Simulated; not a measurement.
**Ligand exchange: SnH2(SH)2 + H2S2 → SnH(SH)3 + H2S**

Gas-phase species: SnH2(SH)2, singlet; H2S2 `SS`, singlet; SnH(SH)3, singlet; H2S (hydrogen sulfide) `S`, singlet. The partners trade H for SH: Sn–H and S–SH bonds give way to Sn–SH and S–H.

Shapes, held fixed at every level: PBE0-D4/def2-TZVP. Flexible molecules stand in one conformer, not always the lowest. Programs: an electronic-structure code. Electronic energies: no zero-point or thermal term.

```
              level                    kind  ΔE (kJ/mol)  less CCSD(T)/def2-TZVPP core time (sum over the molecules)
        HF/def2-SVP            Hartree–Fock       -123.1                     -9.3                                  –
   SPW92/def2-TZVPP                     LDA       -101.4                    +12.4                               10 s
  PBE-D4/def2-TZVPP                     GGA       -103.8                    +10.0                               18 s
B3LYP-D4/def2-TZVPP           global hybrid       -107.9                     +5.9                               37 s
 PBE0-D4/def2-TZVPP           global hybrid       -107.4                     +6.4                               23 s
 wB97M-V/def2-TZVPP  range-separated hybrid       -107.6                     +6.2                               88 s
 wB97X-V/def2-TZVPP  range-separated hybrid       -106.9                     +6.9                               61 s
 CCSD(T)/def2-TZVPP   coupled cluster or CI       -113.8                      0.0                                  –
```

The highest level, CCSD(T)/def2-TZVPP, gives ΔE = -113.8 kJ/mol; the levels span -123.1 to -101.4. The column of differences is taken from that level and isn't an error. No measured value is set beside it here. For atoms past krypton def2 sets carry core potentials with scalar relativity. Outer-core shells of Sn are correlated, in sets that cover them unevenly. CCSD(T)/def2-TZVPP lies outside the range of the other correlated levels here, so it shouldn't be taken on trust. Core time is wall time times threads, on shared x86 and Arm servers, and rough.

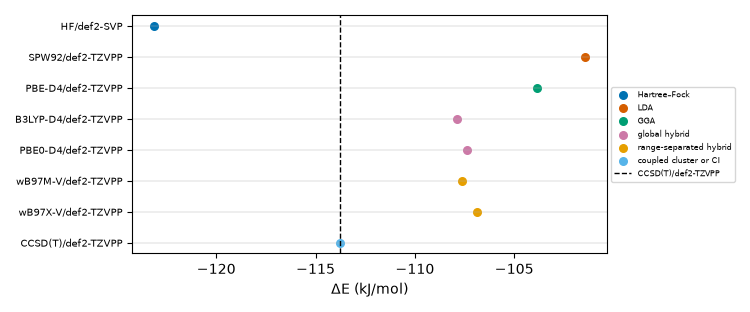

The values of the table, level by level.

Time and hardware: 35 timed runs behind this (inputs of 3 to 8 atoms) took 0.15 s to 2.6 min of wall time each (median 2.4 s), on 2 to 4 threads of Arm Neoverse V1 or Arm Neoverse V2 (where recorded). Among them: CCSD(T)/def2-SVP single point (4 runs), 0.15 to 4.4 s each; PBE-D4/def2-TZVPP single point (4 runs), 0.2 to 2.8 s each; B3LYP-D4/def2-TZVPP single point (4 runs), 0.25 to 6.5 s each; wB97X-V/def2-TZVPP single point (4 runs), 0.45 to 10 s each; PBE0-D4/def2-TZVP vibrational analysis (3 runs), 2.9 s to 2.3 min each; CCSD(T)/def2-TZVPP single point (4 runs), 0.3 s to 2.6 min each. The times give a sense of scale, and aren't a controlled comparison. Some hosts were shared, and the program was a development build.
